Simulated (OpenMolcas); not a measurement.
# H3ISn (SMILES [SnH3][I]): N12/ANO-RCC-VDZ (sfX2C, C-PCM tetrahydrofuran)

Aim: the vertical ionisation energy of H3ISn at N12/ANO-RCC-VDZ (sfX2C, C-PCM tetrahydrofuran), from 2 runs. 

Program for the calculation: OpenMolcas 26.06.

## Step 1: The molecule

The species is H3ISn (5 atoms), typed as a singlet with charge 0. SMILES: `[SnH3][I]`. The shape comes from GFN2-xTB, which is rough for such elements, and wasn't checked as a minimum.

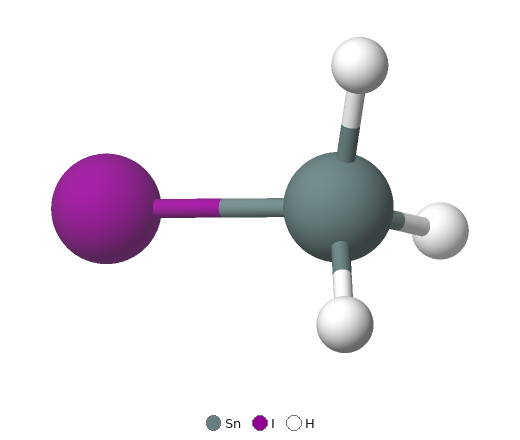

Viewed from a chosen angle; tin teal, iodine purple, hydrogen white.

## Step 2: Energy and gradient at N12/ANO-RCC-VDZ (sfX2C, C-PCM tetrahydrofuran)

The input, test.input:

```
* H3ISn Kohn-Sham DFT

&GATEWAY
  Coord
  5
  bohr
  Sn    -0.35292525     0.18470183    -0.19178830
  I      3.65070521    -1.90469276     1.98468486
  H     -2.63958835     0.30623012     1.97850546
  H     -1.15781630    -1.65479537    -2.62594453
  H      0.49962469     3.06853728    -1.14545749
  Basis=ANO-RCC-VDZ
  Group=NoSym
  RX2C
  RF-Input
  PCM-Model
  Solvent=tetrahydrofuran
  Conductor
  End of RF-Input

&SEWARD
  Expert

&SCF
  KSDFT=2
  1.0 GGA_X_N12
  1.0 GGA_C_N12
  PrOrbitals=1 1

&ALASKA
```

Launch:

```sh
$ export MOLCAS_MEM=1860
$ pymolcas test.input > test.log
```

The log of the run:

```text
--- Start Module: gateway ---

                                              &GATEWAY

                       available to each process: 1.9 GB of memory, 1 thread

++    Symmetry information:
      ---------------------

                    Character Table for C1

                             E
                    a        1  x, y, xy, Rz, z, xz, Ry, yz, Rx, I
--

++    Basis set information:
      ----------------------

      Basis set label: SN.ANO-RCC...6S5P2D.

      Electronic valence basis set:
      ------------------
      Associated Effective Charge  50.000000 au
      Associated Actual Charge     50.000000 au
      Nuclear Model: Point charge

      Shell  nPrim  nBasis  Cartesian Spherical Contaminant
         s      22       6        X
         p      19       5        X
         d      13       2                 X

      Basis set label: I.ANO-RCC...6S5P2D.

      Electronic valence basis set:
      ------------------
      Associated Effective Charge  53.000000 au
      Associated Actual Charge     53.000000 au
      Nuclear Model: Point charge

      Shell  nPrim  nBasis  Cartesian Spherical Contaminant
         s      22       6        X
         p      19       5        X
         d      13       2                 X

      Basis set label: H.ANO-RCC...2S.

[... 58 lines left out ...]
 ###    WARNING:  EXPERT option is ON!                                       ###
[... 50 lines left out ...]
      Nuclear repulsion energy =  600.57497085
[... 69 lines left out ...]
++ Convergence information
                                   [...]      iterations: Energy and convergence statistics
[... 18 lines left out ...]
       Convergence after  11 Iterations
[... 3 lines left out ...]
 *                                             SCF/KS-DFT Program, Final results                                             *
 *                                                       Final Results                                                       *
[... 145 lines left out ...]
      Dipole Moment (debye):
[... 37 lines left out ...]
   8   H3           y         3     1
   9   H3           z         3     1
  10   H4           x         4     1
  11   H4           y         4     1
  12   H4           z         4     1
  13   H5           x         5     1
  14   H5           y         5     1
  15   H5           z         5     1

                     No automatic utilization of translational and rotational invariance of the energy is employed.

 Rotational correction to the DFT gradient is turned off due to close-to-degeneracy problems!

 DFT contribution computed for a moving grid.

 Conventional ERI gradients!

 **************************************************
 *              Molecular gradients               *
 **************************************************

  Irreducible representation: a
 ------------------------------------------------------------------------------------------
                              X                       Y                       Z
 ------------------------------------------------------------------------------------------
  SN1               1.26961585309004E-02   -6.62058300710555E-03    7.03642843553354E-03
  I2               -1.93658742998508E-02    1.01165347716332E-02   -1.04801735498157E-02
  H3                6.74831164211120E-03   -3.48937598684262E-04   -6.54210631822760E-03
  H4                2.27822186301996E-03    5.78841139092567E-03    7.14306607580806E-03
  H5               -2.35681773632290E-03   -8.93542555667004E-03    2.84278535678562E-03
 ------------------------------------------------------------------------------------------

--- Stop Module: alaska /rc=_RC_ALL_IS_WELL_ ---
--- Module alaska spent 1 minute 19 seconds ---

.##################.
.# Happy landing! #.
.##################.

    Timing: Wall=117.83 User=114.71 System=3.04
```

It took 2 min on 1 thread of Intel Xeon Platinum 8259CL at 2.50GHz (Skylake/Cascade Lake), shared host; peak memory 1.4 GiB.

## Step 3: The doublet cation at the same level

test.input: that of step 2 with these lines changed.

```diff
@@ -11,4 +11,4 @@
   H      0.49962469     3.06853728    -1.14545749
-  Basis=ANO-RCC-VDZ
-  Group=NoSym
+  Basis = ANO-RCC-VDZ
+  Group = NoSym
   RX2C
@@ -24,6 +24,9 @@
 &SCF
-  KSDFT=2
+  UHF
+  Charge = 1
+  Spin = 2
+  KSDFT = 2
   1.0 GGA_X_N12
   1.0 GGA_C_N12
-  PrOrbitals=1 1
+  PrOrbitals = 1 1
```

Launch:

```sh
$ export MOLCAS_MEM=1860
$ pymolcas test.input > test.log
```

The log of the run, shortened:

```text
--- Start Module: gateway ---
[...]
 ###    WARNING:  EXPERT option is ON!                                       ###
[... 47 lines left out ...]
      Nuclear repulsion energy =  600.57497085
[...]
       Convergence after  60 Iterations
[...]
      Dipole Moment (debye):
[... 39 lines left out ...]
   8   H3           y         3     1
   9   H3           z         3     1
[...]
 *              Molecular gradients               *
 **************************************************
  Irreducible representation: a
 ------------------------------------------------------------------------------------------
                              X                       Y                       Z
 ------------------------------------------------------------------------------------------
  SN1               2.81939974341299E-02   -1.55350392506435E-02    1.72732858872706E-02
  I2               -2.64315066613960E-02    1.36760954908155E-02   -1.43676848560617E-02
  H3                6.70205621007369E-03    9.92527350645034E-04   -1.16445473670499E-02
  H4               -1.85283077717413E-03    7.88379092640046E-03    6.91980002987513E-03
  H5               -6.61171620536449E-03   -7.01737451715800E-03    1.81914630598001E-03
 ------------------------------------------------------------------------------------------
--- Stop Module: alaska /rc=_RC_ALL_IS_WELL_ ---
[...]
```

Wall time 3.2 min (1 thread of Intel Xeon Platinum 8259CL at 2.50GHz (Skylake/Cascade Lake), shared host); peak memory 1.4 GiB.

## Step 4: Results

At N12/ANO-RCC-VDZ (sfX2C, C-PCM tetrahydrofuran):

| quantity | value |
| --- | --- |
| singlet H3ISn: total energy | -13299.88866 Eh |
| singlet H3ISn: dipole moment | 2.57 D |
| singlet H3ISn: HOMO energy | -6.21 eV |
| singlet H3ISn: LUMO energy | -1.94 eV |
| singlet H3ISn: HOMO–LUMO gap | 4.27 eV |
| singlet H3ISn: largest force on an atom | 1.246 eV/Å |
| doublet cation: total energy | -13299.60514 Eh |
| doublet cation: HOMO energy (highest over α and β) | -9.13 eV |
| doublet cation: LUMO energy (lowest over α and β) | -8.89 eV |
| doublet cation: ⟨S²⟩ | 0.751 |
| vertical ionisation energy (to the doublet cation) | 7.715 eV |

In words: This program's gradients are faulty for this kind of reference, so any forces in the log (doublet cation) can't be trusted; the energy can. Removing an electron at fixed nuclei costs 7.72 eV (744 kJ/mol). The largest force (singlet H3ISn) is 1.25 eV/Å: the shape isn't a stationary point for this species at this level. The continuum is in equilibrium with both charges, so this lies below a true vertical value in solution, where the slow polarisation stays frozen. The negative HOMO energy of the first species, 6.21 eV, lies 1.51 eV below that difference. Mulliken charges (singlet H3ISn) run from -0.22 on I2 to +0.39 on Sn1.
